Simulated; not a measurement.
# Li: atomic calculation

A free Li atom in the configuration [He] 2s1 (high spin). Computed at this level: non-relativistic Kohn-Sham, exchange-only LDA, spin-polarised, spherical densities, point nucleus (the in-house radial solver).

Input:
```
Z 3
configuration [He] 2s1 2p0 3s0 3d0
relativity non-relativistic
functional lda,
spin polarised
nucleus point
```

Energies in input and log are in hartree, lengths in bohr.

Hardware: 1 CPU thread, shared host.

Output:
```
1s      1   1.0000          -1.81348517
2s      1   1.0000          -0.10043577
2p      1   0.0000          -0.03589909
3s      1   0.0000          -0.00041802
3d      1   0.0000           0.00150448
1s      2   1.0000          -1.80457543
2s      2   0.0000          -0.00281187
2p      2   0.0000           0.00091516
3s      2   0.0000           0.00060620
3d      2   0.0000           0.00150646
Etot -7.19340185228801
Ekin 7.193401851810332
Encl -16.858127112610937
Eh 3.9766965137632857
Exc -1.5053731052506905
err 1.394736126423081e-09
it 12
```

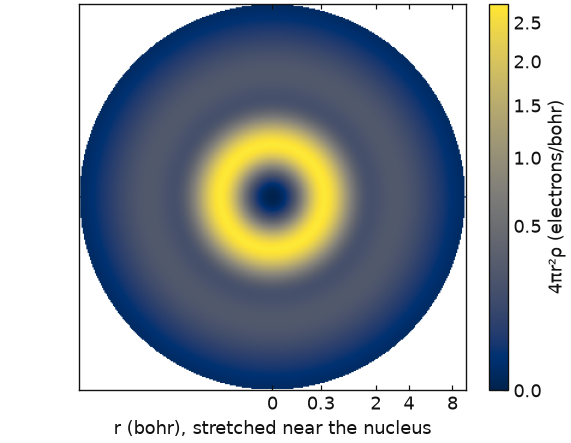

Figure 1. The radial density 4πr²ρ as a disc about the nucleus, with the radius drawn as r to the power 0.4. There are 2 maxima, at r = 0.364 and 3.11 bohr, parted by a minimum at 1.83 bohr, inside which lie 2.1 electrons.

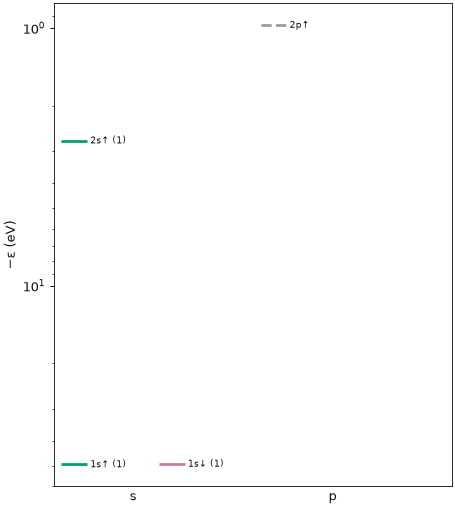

Figure 2. The occupied levels and a few empty ones, on a logarithmic scale of binding energy, are drawn (occupations in brackets, up spins at the left of each column and down spins at the right, empty levels dashed). The highest occupied level is 2s up at −2.73 eV. From the top down the occupied levels run 2s up (−2.73 eV), 1s down (−49.1 eV), 1s up (−49.3 eV). The lowest empty level drawn is 2p up at −0.977 eV. The largest exchange splitting (down less up) among the shells drawn in both spins is that of 1s, 0.242 eV.

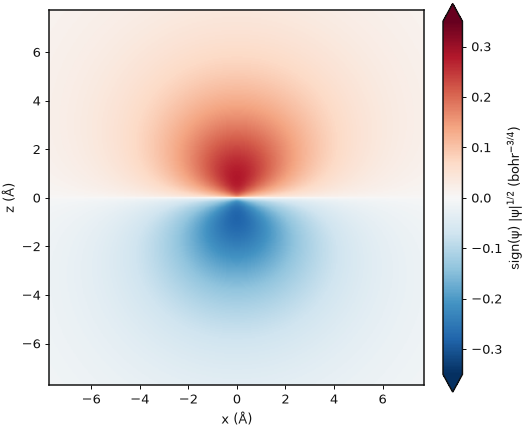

Figure 3. The 2p(z) orbital of up spin. In the xz plane through the nucleus, the colour gives the signed square root of ψ. (1 bohr = 0.529 Å.) The radial function comes from the spherical calculation and is multiplied by a real spherical harmonic; the overall sign is chosen so that the largest lobe of P(r) is positive. It has the nodal plane xy and no radial node. The maximum of P² lies at 3.88 bohr, ⟨r⟩ = 5.04 bohr, 90 % of the charge lies within 8.28 bohr, and the eigenvalue is −0.977 eV (the orbital is empty).

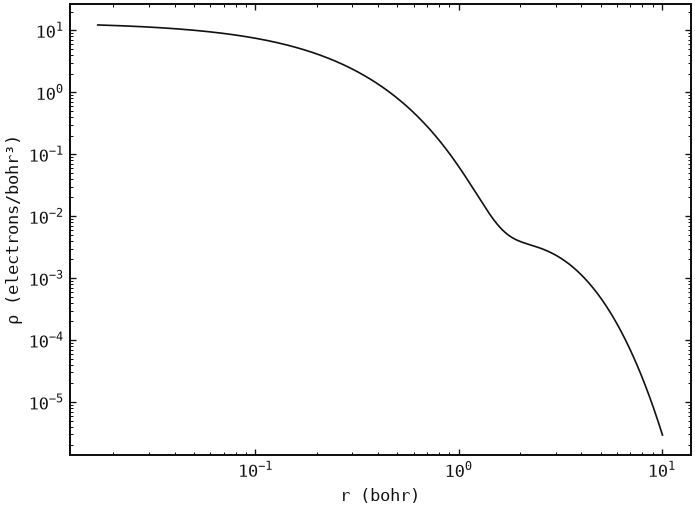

Figure 4. The electron density ρ(r) on a logarithmic scale. The density falls from 12 electrons/bohr³ at the inner end (r = 0.017 bohr) to 0.001 at r = 4.16 bohr, a common measure of the size of an atom or ion. The highest occupied orbital, 2s up (⟨r⟩ = 3.93 bohr, −2.73 eV), is also the most diffuse and sets the fall-off far out: over the last part drawn ln ρ falls by 1.0 per bohr, against 2√(−2ε) = 0.90 for the pure exponential. At the nucleus d ln ρ/dr is −6.0 per bohr, near the cusp value −2Z = −6. The steps in the slope mark the shells; the radial density has its minima at 1.8 bohr.

Results in brief:

| quantity | value |
| --- | --- |
| outcome | converged |
| total energy | −7.193402 hartree |
| kinetic energy | 7.193402 hartree |
| electron–nucleus energy | −16.858127 hartree |
| Hartree energy | 3.976697 hartree |
| exchange–correlation energy | −1.505373 hartree |
| radius at density 0.001 e/bohr³ | 4.16 bohr |
| SCF iterations | 12 |
| wall time | 0.67 s |
